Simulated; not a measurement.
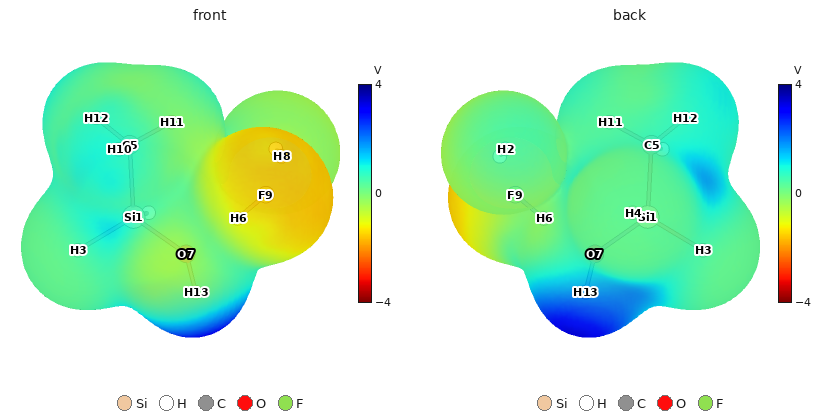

The picture shows: CH6OSi···H2···HF. The electrostatic potential painted on the density surface at 0.002 e/bohr³, seen from the front and from behind; red is negative and blue positive.

The product side of a reaction path; geometry: PBE0-D4/def2-TZVP.

Computed with RKS PBE0-D4/def2-TZVPP.

Input file:

```
crystal:
  periodic: [false, false, false]
  atoms:
    - {symbol: Si, position_ang: [-0.739272, 0.040643, -1.040032]}
    - {symbol: H, position_ang: [-0.206912, -1.881772, 2.157792]}
    - {symbol: H, position_ang: [-1.247944, 0.647878, -2.299478]}
    - {symbol: H, position_ang: [-1.541739, -1.179380, -0.757192]}
    - {symbol: C, position_ang: [1.074828, -0.308313, -1.108649]}
    - {symbol: H, position_ang: [0.168259, 1.253453, 1.408714]}
    - {symbol: O, position_ang: [-0.950901, 1.139334, 0.206432]}
    - {symbol: H, position_ang: [0.089937, -1.214435, 2.317688]}
    - {symbol: F, position_ang: [0.842529, 1.229835, 2.069146]}
    - {symbol: H, position_ang: [1.637502, 0.604973, -1.313934]}
    - {symbol: H, position_ang: [1.425354, -0.718704, -0.159366]}
    - {symbol: H, position_ang: [1.291970, -1.030326, -1.899878]}
    - {symbol: H, position_ang: [-1.843511, 1.416914, 0.418857]}
basis:
  gaussian: {orbitals: def2-TZVPP}
hamiltonian: {xc: pbe0, dispersion: d4}
output: {orbitals: {seedname: orbitals}}
```

Launched as:

```sh
dft run in.yaml --threads 8 --pin off --events-out ev --progress --plain --max-ram 19148MiB
```

**Where is the surface potential most negative and most positive?**

The most negative region (about −1.6 V) lies over F9, the most positive (about +3.1 V) over H13.

Time and hardware: the PBE0-D4/def2-TZVPP run behind this (13 atoms in its input) needed 1.7 s of wall time on 8 threads of Arm Neoverse V1. The host was shared, and the program was a development build.
